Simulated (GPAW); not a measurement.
## Run report: CF3, property calculation

System: CF3, multiplicity 2.
Method: BLYP (no datasets)/plane waves, UKS, scalar-relativistic datasets (GPAW 26.7.0).

The geometry comes from this level: PBE0-D4/def2-TZVP.

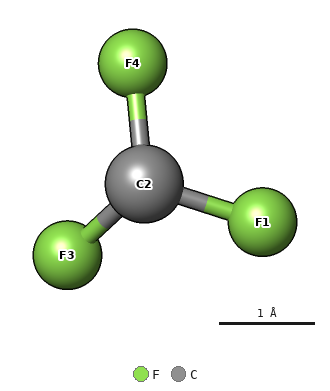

**Figure 1.** The structure (ball-and-stick view, seen at a tilt; atoms are numbered from 1 in the order of the input). Bond lengths as drawn: C–F 1.31 Å.

## Input (molecule.py)
```python
import numpy as np
from ase import Atoms
from ase.units import Bohr, Debye
from gpaw import GPAW, PW

positions_bohr = np.array(
              [[ -2.319639,   0.047054,   0.501533],
               [ -0.074644,  -0.112439,  -0.541784],
               [  1.245141,  -1.974575,   0.429535],
               [  1.149142,   2.039959,  -0.389095]])
atoms = Atoms('FCFF', positions=positions_bohr * Bohr)
atoms.center(vacuum=4.5)
atoms.set_initial_magnetic_moments([0.25, 0.25, 0.25, 0.25])

calc = GPAW(mode=PW(450),
            xc='BLYP',
            occupations={'name': 'fermi-dirac', 'width': 0.02, 'fixmagmom': True},
            maxiter=70,
            symmetry='off',
            txt='-')
atoms.calc = calc

energy = atoms.get_potential_energy()
print(f'Energy = {energy:.5f} eV')
forces = atoms.get_forces()
print('Forces (eV/Ang)')
for symbol, f in zip(atoms.symbols, forces):
    print(f'{symbol:2} {f[0]:9.4f} {f[1]:9.4f} {f[2]:9.4f}')
dipole = atoms.get_dipole_moment() / Debye
print(f'Dipole = {np.linalg.norm(dipole):.3f} D')
```

Machine: 1 thread of Arm Neoverse V2, 24 GiB of memory available, shared host.

Launch command:
```bash
OMP_NUM_THREADS=1 python molecule.py
```

## Log
```
__  _  _
 | _ |_)|_||  |
 |__||  | ||/\| - 26.7.0

units:  Angstrom and eV
cores:  1
OpenMP: False

Versions:
  Python: 3.12.14
  ASE:    3.29.0
  Numpy:  2.5.5
  Scipy:  1.18.1
  Libxc:  7.0.0

        _gpaw.cpython-312-aarch64-linux-gnu.so

Input parameters:
  mode=PW(ecut=450.00000000000006),
  maxiter=70,
  occupations=Occupations(name='fermi-dirac', width=0.02, fixmagmom=True),
  symmetry=Symmetry(point_group=False, time_reversal=False),
  xc=XC(name='BLYP')
FileNotFoundError: Could not find required PAW dataset file "F.BLYP".

You need to set the GPAW_SETUP_PATH environment variable to point to
the directories where PAW dataset and basis files are stored.  See
```

## Outcome

```tsv
quantity	value
outcome	refused by the program
```

## What went wrong

Some settings of this run were drawn to be unusual or wrong (xc set to BLYP (no datasets) (from RPBE)). The program refused the input.

Cost: the GPAW run behind this (4 atoms in its input) lasted 0.53 s of wall time on one thread of Arm Neoverse V2. The machine was shared, so the time is rough.
